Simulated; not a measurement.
# Geometry relaxation of ZrNH4Cl2O2

ZrNH4Cl2O2, multiplicity 2, computed with UKS PBE/def2-SVP.

The input holds or restrains some coordinates. It belongs to a series of runs on one base structure; here: pulled along the bonds that form and break, towards end B.

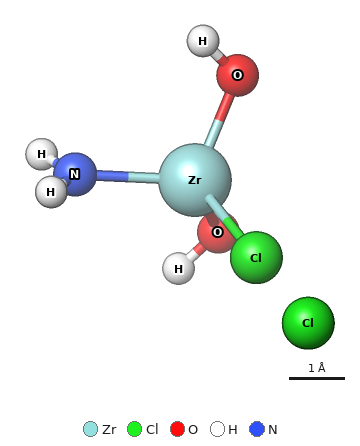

Fig. 1: The starting structure (ball-and-stick view, seen at a tilt). Sticks mark near contacts.

### The input
```yaml
crystal:
  periodic: [false, false, false]
  atoms:
    - { symbol: Zr, position_ang: [0.0, 0.0, 0.0] }
    - { symbol: Cl, position_ang: [0.0, 0.0, 2.77] }
    - { symbol: O, position_ang: [1.952, 0.0, -0.6893] }
    - { symbol: H, position_ang: [2.2684, -0.9521, -0.806] }
    - { symbol: O, position_ang: [-0.975, 1.6891, -0.6893] }
    - { symbol: H, position_ang: [-1.9328, 1.4584, -0.9117] }
    - { symbol: "N", position_ang: [-1.0409, -1.8034, -0.7359] }
    - { symbol: H, position_ang: [-1.5759, -2.4197, -0.0595] }
    - { symbol: H, position_ang: [-1.0055, -2.0526, -1.7656] }
    - { symbol: Cl, position_ang: [0.0, 0.0, 5.11] }
magnetization:
  spin_polarized: true
  initial_magnetization: 1
basis:
  gaussian: { orbitals: def2-SVP }
hamiltonian:
  xc: pbe
relax:
  f_tol: 0.15
  max_steps: 25
  restrain:
    - { distance: [1, 9], at: 2.04, k: 30.0 }
    - { distance: [0, 1], at: 3.72, k: 30.0 }
```

Machine: 4 threads of Arm Neoverse V1, 24 GiB of memory available, shared host.

Run as:
```bash
dft run input.yaml --threads 4 --pin off --max-ram 5120MiB --backend cpu --events-out ev --progress --plain --runs-dir out
```

### Log
```
The last accepted step is kept in [file] (removed where the run ends without a failure and the disk answers)
Engine: dft, aarch64-unknown-linux-gnu
Functional definition: PBE
  parameter kappa = 0.804
  parameter beta = 0.06672455060314922
  exchange = pbe_x(kappa = kappa, mu = beta*pi^2/3)
  correlation = pbe_c(beta = beta)
1358 factors; their error is unknown
mean field evaluation 1: about -31928.7168 eV, gradient 7.4e1 eV
mean field evaluation 2: about -31536.7575 eV, gradient 2.4e2 eV
mean field evaluation 4: about -31928.6839 eV, gradient 6.2e1 eV
mean field evaluation 8: about -31950.1767 eV, gradient 6.1e0 eV
mean field evaluation 16: about -31950.3871 eV, gradient 1.0e-1 eV
mean field evaluation 32: about -31949.7964 eV, gradient 2.2e0 eV
mean field -31950.38715144 eV, -1174.1550710653 hartree, gradient 3.4e-5 eV, S^2 0.751852; 3 other end points of the search recorded, 0 dependent functions left out
the calculation of the forces begins
reference -31950.38723847 eV, -1174.1550742636 hartree; 37, 36 occupied and 92, 93 virtual orbitals, 1358 factors
relax step   1: F+E_penalty+E_count = -31950.38715144 eV  Δ(F+E_penalty+E_count) = +0.000e0 eV  max|allowed force component| = 3.226e0 eV/Å  E_restraint = 14.88750000 eV  max|allowed force component, restraints' pulls added| = 3.427e1 eV/Å  Δτ_max = 0.0000 Å  (96 SCF iters, accepted)
  distance Cl 1 - Cl 9 = 2.3400 Å
  distance Zr 0 - Cl 1 = 2.7700 Å
these checks for a lower state are left out or cut short: starts, cluster_reference, orbital_swaps, neighbouring_geometries, increment
1358 factors; their error is unknown
mean field -31949.87456813 eV, -1174.1362339759 hartree, gradient 1.6e-5 eV, S^2 0.752771; 0 other end points of the search recorded, 0 dependent functions left out
[... from here on the field's lines of each further geometry are left out, up to the last ...]
relax step   2: F+E_penalty+E_count = -31949.87456813 eV  Δ(F+E_penalty+E_count) = +5.126e-1 eV  max|allowed force component| = 3.310e0 eV/Å  E_restraint = 5.08303180 eV  max|allowed force component, restraints' pulls added| = 1.727e1 eV/Å  Δτ_max = 0.1946 Å  (40 SCF iters, accepted)
relax step   3: F+E_penalty+E_count = -31949.43322432 eV  Δ(F+E_penalty+E_count) = +4.413e-1 eV  max|allowed force component| = 3.009e0 eV/Å  E_restraint = 0.63617563 eV  max|allowed force component, restraints' pulls added| = 4.961e0 eV/Å  Δτ_max = 0.1952 Å  (41 SCF iters, accepted)
relax step   4: F+E_penalty+E_count = -31949.44713180 eV  Δ(F+E_penalty+E_count) = -1.391e-2 eV  max|allowed force component| = 2.372e0 eV/Å  E_restraint = 0.04374232 eV  max|allowed force component, restraints' pulls added| = 1.561e0 eV/Å  Δτ_max = 0.1937 Å  (41 SCF iters, accepted)
relax step   5: F+E_penalty+E_count = -31949.60023541 eV  Δ(F+E_penalty+E_count) = -1.531e-1 eV  max|allowed force component| = 2.407e0 eV/Å  E_restraint = 0.04878468 eV  max|allowed force component, restraints' pulls added| = 6.210e-1 eV/Å  Δτ_max = 0.1999 Å  (42 SCF iters, accepted)
relax step   6: F+E_penalty+E_count = -31949.67959097 eV  Δ(F+E_penalty+E_count) = -7.936e-2 eV  max|allowed force component| = 2.448e0 eV/Å  E_restraint = 0.05234095 eV  max|allowed force component, restraints' pulls added| = 3.919e-1 eV/Å  Δτ_max = 0.2000 Å  (36 SCF iters, accepted)
relax step   7: F+E_penalty+E_count = -31949.76099063 eV  Δ(F+E_penalty+E_count) = -8.140e-2 eV  max|allowed force component| = 2.490e0 eV/Å  E_restraint = 0.05627338 eV  max|allowed force component, restraints' pulls added| = 2.839e-1 eV/Å  Δτ_max = 0.2000 Å  (36 SCF iters, accepted)
relax step   8: F+E_penalty+E_count = -31949.82599529 eV  Δ(F+E_penalty+E_count) = -6.500e-2 eV  max|allowed force component| = 2.489e0 eV/Å  E_restraint = 0.05953506 eV  max|allowed force component, restraints' pulls added| = 2.001e-1 eV/Å  Δτ_max = 0.2000 Å  (37 SCF iters, accepted)
relax step   9: F+E_penalty+E_count = -31949.90689684 eV  Δ(F+E_penalty+E_count) = -8.090e-2 eV  max|allowed force component| = 2.478e0 eV/Å  E_restraint = 0.06282357 eV  max|allowed force component, restraints' pulls added| = 3.079e-1 eV/Å  Δτ_max = 0.2000 Å  (41 SCF iters, accepted)
relax step  10: F+E_penalty+E_count = -31949.81662500 eV  Δ(F+E_penalty+E_count) = +9.027e-2 eV  max|allowed force component| = 2.604e0 eV/Å  E_restraint = 0.06883644 eV  max|allowed force component, restraints' pulls added| = 2.604e0 eV/Å  Δτ_max = 0.1913 Å  (41 SCF iters, rejected (line search))
relax step  11: F+E_penalty+E_count = -31949.95515414 eV  Δ(F+E_penalty+E_count) = -4.826e-2 eV  max|allowed force component| = 2.432e0 eV/Å  E_restraint = 0.06250963 eV  max|allowed force component, restraints' pulls added| = 2.462e-1 eV/Å  Δτ_max = 0.0956 Å  (41 SCF iters, accepted)
relax step  12: F+E_penalty+E_count = -31949.99053320 eV  Δ(F+E_penalty+E_count) = -3.538e-2 eV  max|allowed force component| = 2.435e0 eV/Å  E_restraint = 0.05978031 eV  max|allowed force component, restraints' pulls added| = 8.334e-1 eV/Å  Δτ_max = 0.0985 Å  (41 SCF iters, accepted)
the calculation of the forces begins
reference -31950.02587366 eV, -1174.1417943515 hartree; 37, 36 occupied and 92, 93 virtual orbitals, 1358 factors
relax step  13: F+E_penalty+E_count = -31950.02578569 eV  Δ(F+E_penalty+E_count) = -3.525e-2 eV  max|allowed force component| = 2.453e0 eV/Å  E_restraint = 0.05803734 eV  max|allowed force component, restraints' pulls added| = 5.535e-2 eV/Å  Δτ_max = 0.1500 Å  (37 SCF iters, accepted)
  distance Cl 1 - Cl 9 = 2.0981 Å
  distance Zr 0 - Cl 1 = 3.6977 Å
```

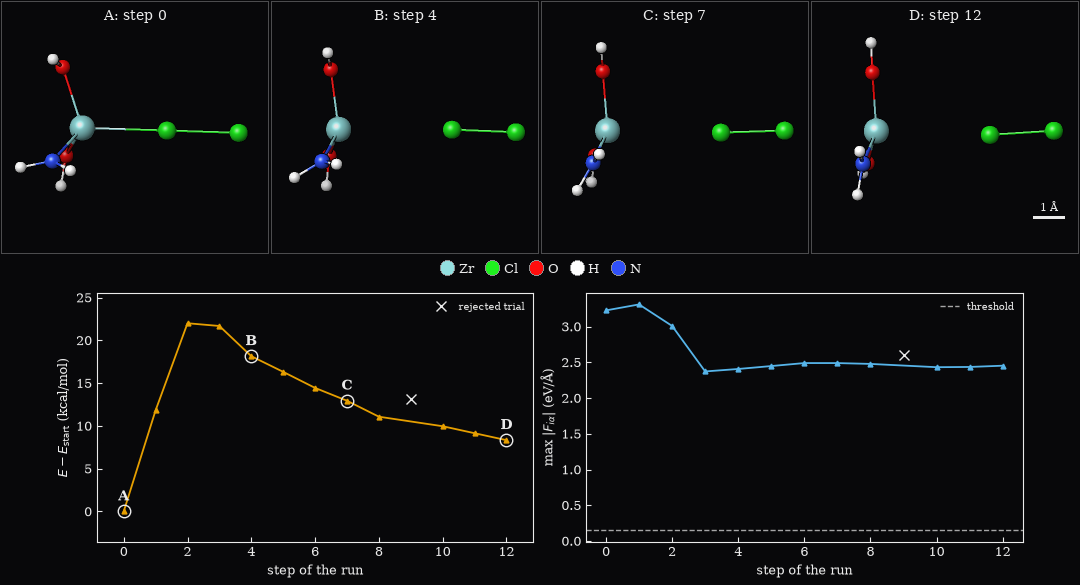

Fig. 2: Frames of the restrained relaxation (ball-and-stick view, seen at a tilt) above the curves, on which the letters mark them (the first geometry is step 0 here and step 1 in the log).

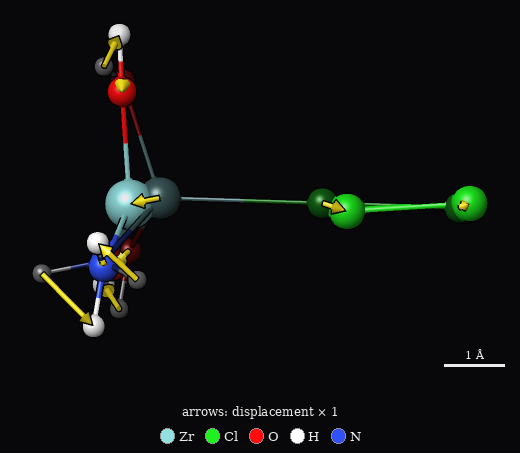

Fig. 3: Start (faint) and end (solid) with the displacements as yellow arrows, at true length (ball-and-stick view, seen at a tilt). The two geometries are laid on each other by the best rigid fit. The largest move after the best rigid fit is that of H9, 1.26 Å. By element the largest moves are H 1.26 Å, Zr 0.53 Å, O 0.46 Å, Cl 0.45 Å, N 0.11 Å. Among the contacts that change: Zr1–Cl2 2.770 → 3.698 Å, Cl2–Cl10 2.340 → 2.098 Å, Zr1–N7 2.208 → 2.018 Å, Zr1–O3 2.070 → 1.928 Å. Bonds break: Zr1–Cl2 (2.77 → 3.70 Å). Among the angles that change: Zr1–O5–H6 109.5° → 170.1°, Zr1–O3–H4 109.5° → 166.5°, O3–Zr1–O5 109.5° → 130.6°. The energy rises by 8.33 kcal/mol in 12 geometry steps. Largest force component: 3.2 eV/Å at the start, 2.5 eV/Å at the end. The line search rejected the trial step at point 9 (counted from 0) and went back. (Atoms are counted from 1 in the order of the input.)

```
1358 factors; their error is unknown
mean field -31950.02578569 eV, -1174.1417911189 hartree, gradient 1.3e-5 eV, S^2 0.752402; 1 other end points of the search recorded, 0 dependent functions left out
the calculation of the forces begins
reference -31950.02587366 eV, -1174.1417943515 hartree; 37, 36 occupied and 92, 93 virtual orbitals, 1358 factors
Total energy: -31950.02587366 eV, -1174.1417943515 hartree
Atom 0 at    -0.062785    -0.162955    -0.495228 Å, force     0.039474     0.028348     0.659027 eV/Å
Atom 1 at     0.014844    -0.158099     3.201688 Å, force     0.091405    -0.117220    -2.452761 eV/Å
Atom 2 at     1.804054    -0.360720    -0.936616 Å, force     0.007156     0.037046     0.010208 eV/Å
Atom 3 at     2.734057    -0.233422    -1.176965 Å, force    -0.055345     0.011170     0.019122 eV/Å
Atom 4 at    -1.229826     1.363322    -0.638360 Å, force     0.008982    -0.005706    -0.003877 eV/Å
Atom 5 at    -1.675001     2.220658    -0.708852 Å, force     0.052070    -0.033570    -0.003054 eV/Å
Atom 6 at    -1.059522    -1.902785    -0.724120 Å, force    -0.021884    -0.003150    -0.013693 eV/Å
Atom 7 at    -2.082667    -1.998543    -0.728924 Å, force    -0.012518    -0.034546     0.007335 eV/Å
Atom 8 at    -0.645346    -2.833120    -0.861202 Å, force    -0.012954    -0.004387    -0.007648 eV/Å
Atom 9 at    -0.107510    -0.014634     5.291279 Å, force    -0.096386     0.122015     1.785340 eV/Å
Dipole moment:     0.004301     0.054706    -1.471236 e Å
```

### Trajectory as extended XYZ (Å, eV, eV/Å), 13 frames, from step=1 to step=13
```
10
Properties=species:S:1:pos:R:3:forces:R:3 step=1 energy=-31950.38715
Zr    0.0000    0.0000    0.0000   -0.0647  -0.2459  -0.4411
Cl    0.0000    0.0000    2.7700   -0.0339  -0.0406  -3.2265
O     1.9520    0.0000   -0.6893   -1.9686  -1.3623   0.5762
H     2.2684   -0.9521   -0.8060   -0.1961   1.2812   0.0974
O    -0.9750    1.6891   -0.6893   -0.2190  -2.3925   0.4735
H    -1.9328    1.4584   -0.9117    1.1937   0.5254   0.2057
N    -1.0409   -1.8034   -0.7359    1.1501   1.9965   0.8255
H    -1.5759   -2.4197   -0.0595    0.5336   0.4292  -1.3540
H    -1.0055   -2.0526   -1.7656   -0.3899  -0.1821   1.4854
Cl    0.0000    0.0000    5.1100   -0.0052  -0.0089   1.3579
10
Properties=species:S:1:pos:R:3:forces:R:3 step=2 energy=-31949.87457
Zr   -0.0034   -0.0073   -0.1944   -0.1965  -0.4235   0.7972
Cl   -0.0004   -0.0005    2.9550    0.0034   0.0131  -3.3100
O     1.9378   -0.0087   -0.6884   -1.0049  -1.0033   0.0752
H     2.2682   -0.9441   -0.8056    0.0015   0.9063   0.0324
O    -0.9756    1.6723   -0.6886   -0.3553  -1.3992  -0.0206
H    -1.9261    1.4628   -0.9110    0.7329   0.5094   0.1255
N    -1.0315   -1.7872   -0.7314    0.6863   1.2157   0.2392
H    -1.5694   -2.4134   -0.0722    0.5043   0.4601  -1.1419
H    -1.0091   -2.0541   -1.7510   -0.3573  -0.2536   1.2010
Cl   -0.0001   -0.0002    5.1103   -0.0143  -0.0250   2.0019
10
Properties=species:S:1:pos:R:3:forces:R:3 step=3 energy=-31949.43322
Zr   -0.0117   -0.0237   -0.3887   -0.0281  -0.0699   1.1942
Cl    0.0023    0.0047    3.1259    0.0032   0.0056  -3.0089
O     1.9254   -0.0230   -0.7017   -0.1595  -0.4617  -0.1369
H     2.2805   -0.9341   -0.8085    0.2605   0.3424  -0.0232
O    -0.9810    1.6530   -0.7041   -0.2903  -0.3866  -0.1975
H    -1.9263    1.4805   -0.9119    0.1090   0.4295   0.0355
N    -1.0221   -1.7675   -0.7392    0.0358   0.1496   0.0522
H    -1.5558   -2.3985   -0.0987    0.3362   0.3363  -0.7513
H    -1.0200   -2.0698   -1.7339   -0.2537  -0.3230   0.5508
Cl   -0.0010   -0.0018    5.1834   -0.0132  -0.0222   2.2850
10
Properties=species:S:1:pos:R:3:forces:R:3 step=4 energy=-31949.44713
Zr   -0.0324   -0.0508   -0.4367    0.2283   0.3002   0.6663
Cl    0.0114    0.0282    3.2636   -0.0060   0.0022  -2.3723
O     1.9044   -0.0372   -0.8032   -0.1965  -0.7516   0.0416
H     2.3851   -0.9037   -0.8236   -0.1219   0.6792  -0.0757
O    -0.9689    1.6432   -0.8157   -1.5249  -0.5507   0.2010
H    -1.9827    1.6171   -0.8100    1.5608   0.2756  -0.1381
N    -1.0503   -1.7811   -0.7941    0.2540  -0.1164  -0.5975
H    -1.6459   -2.3587   -0.1801    0.0454   0.0691  -0.2719
H    -0.9269   -2.2397   -1.7315   -0.2221   0.1220   0.8598
Cl   -0.0035    0.0023    5.3540   -0.0172  -0.0295   1.6867
10
Properties=species:S:1:pos:R:3:forces:R:3 step=5 energy=-31949.60024
Zr    0.0042   -0.0678   -0.4359   -0.1273  -0.0273   0.6888
Cl   -0.0659    0.0134    3.2628    0.0480  -0.0027  -2.4068
O     1.9039   -0.0457   -0.9059   -0.0760  -0.3548   0.0167
H     2.4859   -0.8325   -0.9808   -0.0798   0.3560  -0.0540
O    -0.9658    1.6070   -0.7465   -0.5401  -0.2772   0.0799
H    -1.9497    1.6934   -0.7712    0.6210   0.1187  -0.0463
N    -1.0257   -1.8066   -0.7551    0.2475   0.1695  -0.2087
H    -1.7404   -2.2742   -0.1798    0.0000   0.0709  -0.1183
H    -0.8789   -2.3557   -1.6210   -0.0673  -0.0269   0.3339
Cl   -0.0772   -0.0117    5.3561   -0.0260  -0.0260   1.7148
10
Properties=species:S:1:pos:R:3:forces:R:3 step=6 energy=-31949.67959
Zr    0.0022   -0.0866   -0.4312   -0.0034   0.1144   0.6390
Cl   -0.0507    0.0003    3.2659    0.0814  -0.0260  -2.4477
O     1.8876   -0.0416   -0.9467   -0.1637  -0.2702   0.0282
H     2.5093   -0.7887   -1.0584   -0.0388   0.2511  -0.0283
O    -0.9644    1.5917   -0.7075   -0.3202  -0.2797   0.0625
H    -1.9345    1.7410   -0.7387    0.3919   0.0939  -0.0131
N    -1.0172   -1.8239   -0.7492    0.1396   0.0764  -0.1246
H    -1.8545   -2.1794   -0.2634    0.0586   0.0637  -0.1379
H    -0.7727   -2.4821   -1.5080   -0.0792  -0.0135   0.2713
Cl   -0.1149   -0.0111    5.3600   -0.0662  -0.0101   1.7507
10
Properties=species:S:1:pos:R:3:forces:R:3 step=7 energy=-31949.76099
Zr   -0.0050   -0.0996   -0.4440   -0.0241   0.0215   0.7000
Cl   -0.0386   -0.0355    3.2525    0.1234  -0.0474  -2.4896
O     1.8580   -0.0587   -0.9918    0.0332  -0.2176  -0.0112
H     2.5588   -0.7258   -1.1217   -0.0669   0.2150  -0.0159
O    -0.9752    1.5657   -0.6846   -0.2839  -0.0574   0.0223
H    -1.9131    1.8411   -0.7026    0.2800   0.0358   0.0000
N    -1.0117   -1.8422   -0.7325    0.0350  -0.0009  -0.0631
H    -1.9255   -2.1114   -0.3359    0.0966   0.0400  -0.1353
H    -0.6978   -2.5968   -1.3624   -0.0813  -0.0057   0.2033
Cl   -0.1597   -0.0171    5.3457   -0.1120   0.0167   1.7897
10
Properties=species:S:1:pos:R:3:forces:R:3 step=8 energy=-31949.82599
Zr   -0.0048   -0.1208   -0.4659   -0.0634   0.0851   0.7027
Cl   -0.0286   -0.0809    3.2310    0.1605  -0.0704  -2.4894
O     1.8462   -0.0724   -1.0284    0.0640  -0.2001   0.0077
H     2.6328   -0.6271   -1.1708   -0.0450   0.1604  -0.0270
O    -0.9920    1.5300   -0.6683   -0.1674  -0.0314   0.0089
H    -1.8811    1.9257   -0.6755    0.1556   0.0299   0.0054
N    -1.0241   -1.8584   -0.7150    0.0237  -0.0978  -0.0561
H    -1.9923   -2.0486   -0.4128    0.1120   0.0204  -0.1064
H    -0.6706   -2.7013   -1.1941   -0.0924   0.0564   0.1604
Cl   -0.1952   -0.0264    5.3224   -0.1476   0.0474   1.7937
10
Properties=species:S:1:pos:R:3:forces:R:3 step=9 energy=-31949.90690
Zr   -0.0316   -0.1507   -0.4733    0.1186   0.1643   0.6679
Cl    0.0136   -0.1272    3.2249    0.1756  -0.1139  -2.4777
O     1.8147   -0.1391   -1.0219    0.1930  -0.2974   0.0177
H     2.7068   -0.4802   -1.2070   -0.1847   0.2057  -0.0016
O    -1.0459    1.4749   -0.6457   -0.3079   0.0291   0.0269
H    -1.8188    2.0641   -0.6632    0.2153  -0.0298  -0.0112
N    -1.0368   -1.8938   -0.7116   -0.0871  -0.2319  -0.0665
H    -2.0520   -2.0173   -0.5686    0.1479   0.0053  -0.0510
H    -0.6563   -2.8028   -1.0223   -0.0903   0.1680   0.1099
Cl   -0.2035   -0.0081    5.3114   -0.1804   0.1006   1.7856
10
Properties=species:S:1:pos:R:3:forces:R:3 step=10 energy=-31949.81662 accepted=F
Zr   -0.0487   -0.1716   -0.4799    0.0515   0.1104   0.6557
Cl    0.0426   -0.1708    3.2178    0.1848  -0.1445  -2.4608
O     1.7937   -0.2488   -1.0054    2.6044  -0.3660  -0.5682
H     2.7901   -0.3222   -1.2522   -2.5183   0.2840   0.5967
O    -1.1343    1.4049   -0.6202   -1.5447   1.7132  -0.0534
H    -1.7551    2.2129   -0.6584    1.4602  -1.7474   0.0591
N    -1.0506   -1.9172   -0.7158   -0.4321  -0.9997  -0.1148
H    -2.1016   -1.9875   -0.7129    0.9733  -0.0900  -0.0100
H    -0.6414   -2.8854   -0.8504   -0.5817   1.0946   0.1246
Cl   -0.2043    0.0053    5.3002   -0.1974   0.1455   1.7712
10
Properties=species:S:1:pos:R:3:forces:R:3 step=11 energy=-31949.95515
Zr   -0.0353   -0.1350   -0.4941    0.0828   0.0803   0.6574
Cl    0.0345   -0.1362    3.2032    0.1643  -0.1091  -2.4318
O     1.8262   -0.2255   -0.9824    0.1066  -0.2462   0.0067
H     2.7472   -0.4541   -1.1908   -0.1764   0.2023   0.0094
O    -1.1293    1.4443   -0.6324   -0.2350  -0.0273   0.0216
H    -1.8316    2.1142   -0.6648    0.2271  -0.0355  -0.0127
N    -1.0352   -1.8845   -0.7154   -0.0053  -0.0314  -0.0476
H    -2.0524   -1.9972   -0.6004    0.0490  -0.0086  -0.0319
H    -0.6477   -2.7989   -0.9885   -0.0373   0.0687   0.0731
Cl   -0.1862   -0.0073    5.2884   -0.1757   0.1068   1.7558
10
Properties=species:S:1:pos:R:3:forces:R:3 step=12 energy=-31949.99053
Zr   -0.0387   -0.1352   -0.5022   -0.0114  -0.0290   0.6726
Cl    0.0383   -0.1416    3.1951    0.1580  -0.1110  -2.4351
O     1.8228   -0.3202   -0.9556    0.8108  -0.1329  -0.2139
H     2.7750   -0.3755   -1.2020   -0.8334   0.1533   0.2088
O    -1.2030    1.3940   -0.6174   -0.4626   0.4870  -0.0347
H    -1.7913    2.1780   -0.6725    0.5010  -0.5127   0.0307
N    -1.0390   -1.8797   -0.7269    0.0060  -0.0475  -0.0071
H    -2.0578   -1.9889   -0.6309    0.0272   0.0012  -0.0359
H    -0.6403   -2.8039   -0.9440   -0.0267   0.0780   0.0458
Cl   -0.1758   -0.0073    5.2790   -0.1690   0.1135   1.7689
10
Properties=species:S:1:pos:R:3:forces:R:3 step=13 energy=-31950.02579
Zr   -0.0628   -0.1630   -0.4952    0.0395   0.0283   0.6590
Cl    0.0148   -0.1581    3.2017    0.0914  -0.1172  -2.4528
O     1.8041   -0.3607   -0.9366    0.0072   0.0370   0.0102
H     2.7341   -0.2334   -1.1770   -0.0553   0.0112   0.0191
O    -1.2298    1.3633   -0.6384    0.0090  -0.0057  -0.0039
H    -1.6750    2.2207   -0.7089    0.0521  -0.0336  -0.0031
N    -1.0595   -1.9028   -0.7241   -0.0219  -0.0032  -0.0137
H    -2.0827   -1.9985   -0.7289   -0.0125  -0.0345   0.0073
H    -0.6453   -2.8331   -0.8612   -0.0130  -0.0044  -0.0076
Cl   -0.1075   -0.0146    5.2913   -0.0964   0.1220   1.7853
```

### Key numbers

- outcome: converged under the restraints of the input
- total energy: −31950.0259 eV
- mean-field energy: −31950.0259 eV
- ⟨S²⟩: 0.752
- largest force (length of the vector) at the end, held atoms and coordinates included: 2.457 eV/Å
- wall time: 45 s (CPU time 2.8 min)
- peak memory: 0.25 GiB
